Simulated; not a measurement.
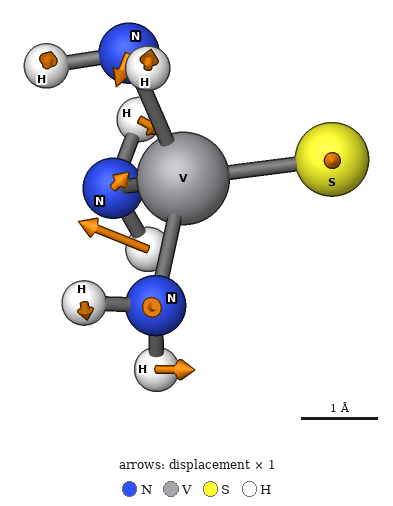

A relaxation of VN$_{3}$H$_{6}$S (coarse preliminary run). The starting structure is drawn; orange arrows show the displacements, at their true length. The two geometries are superimposed by the best rigid fit.

The picture is a ball-and-stick view, seen from a free direction.

The start comes from a force field.

All numbers below come from an electronic-structure code, RKS PBE-D4/def2-SVP.

Input file:
```yaml
crystal:
  periodic: [false, false, false]
  atoms:
    - {symbol: N, position_ang: [-1.387900, 1.019200, -0.666700]}
    - {symbol: V, position_ang: [0.333100, 0.327500, 0.043300]}
    - {symbol: N, position_ang: [-0.053800, -0.775900, 1.718800]}
    - {symbol: N, position_ang: [1.288200, -0.846800, -1.382300]}
    - {symbol: S, position_ang: [1.553000, 1.837700, 0.468500]}
    - {symbol: H, position_ang: [-2.034000, 1.288900, 0.150800]}
    - {symbol: H, position_ang: [-1.870600, 0.281400, -1.186300]}
    - {symbol: H, position_ang: [0.950200, -1.024000, 2.114800]}
    - {symbol: H, position_ang: [-0.460200, -0.116100, 2.467000]}
    - {symbol: H, position_ang: [1.142800, -0.341100, -2.260700]}
    - {symbol: H, position_ang: [0.604600, -1.707700, -1.446700]}
basis:
  gaussian: {orbitals: def2-SVP}
hamiltonian: {xc: pbe, dispersion: d4}
relax: {f_tol: 0.03, max_steps: 200}
```

Launched with:
```bash
dft run in.yaml --threads 4 --pin off --events-out ev --progress --plain --max-ram 11315MiB
```

Atoms of which element are displaced furthest, and by how much?

Answer. Hydrogen: up to 1.04 Å, against 0.49 Å for nitrogen.

What did the optimiser do to the structure, and how much energy did it gain?

Answer. After 10 geometry steps the energy has fallen by 1.917 eV. Largest force component: 2.9 eV/Å at the start, 0.0075 eV/Å at the end. The largest move after the best rigid fit is that of H9, 1.04 Å. Largest moves by element: H 1.04 Å, N 0.49 Å, S 0.26 Å, V 0.08 Å. Near-neighbour distances that change, for instance: V2–N4 2.079 → 1.837 Å, V2–N3 2.043 → 1.837 Å, N1–V2 1.986 → 1.837 Å, N3–H8 1.107 → 1.025 Å. Among the angles between lasting bonds that change: V2–N4–H11 101.3° → 122.0°, V2–N4–H10 104.1° → 123.9°, V2–N1–H6 109.6° → 123.9°.

Run time: the run behind this (11 atoms in its input) needed 24 s of wall time on 4 threads of Arm Neoverse V1. The host was shared with other jobs. The program was a development build.
